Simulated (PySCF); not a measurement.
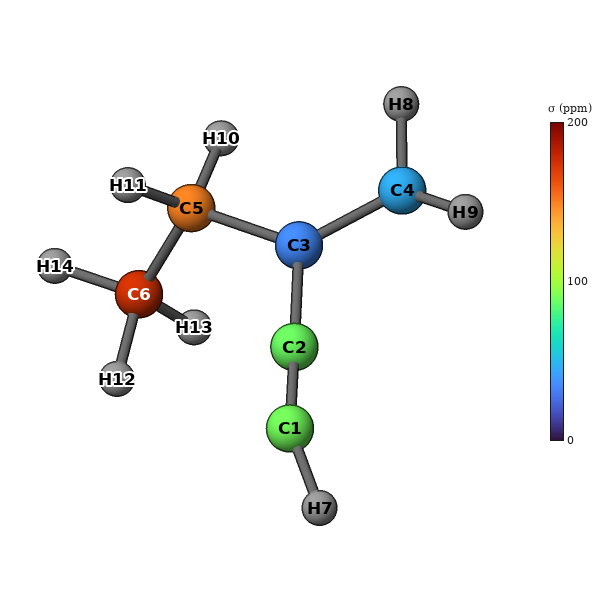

Atoms are coloured by their isotropic NMR shieldings (C only, the others grey). Geometry: a frame of a GFN2-xTB molecular-dynamics simulation, not a minimum. Properties computed with GIAO PBE0/pcSseg-1 NMR shielding, non-relativistic, gas phase (PySCF 2.14.0).

### Which C atom is the most shielded (lowest chemical shift)?

C6 (172.7 ppm).

### Which C atom is the least shielded (highest chemical shift)?

C3 (35.3 ppm).

### How wide is the range of C shifts?

137.4 ppm.

List the isotropic NMR shieldings of the C atoms.

```tsv
atom	σ (ppm)
C1	89.6
C2	88.3
C3	35.3
C4	46.8
C5	148.7
C6	172.7
```

Cost: the PBE0/pcSseg-1 NMR shielding run behind this (14 atoms in its input) took 34 s on one thread (processor not recorded).
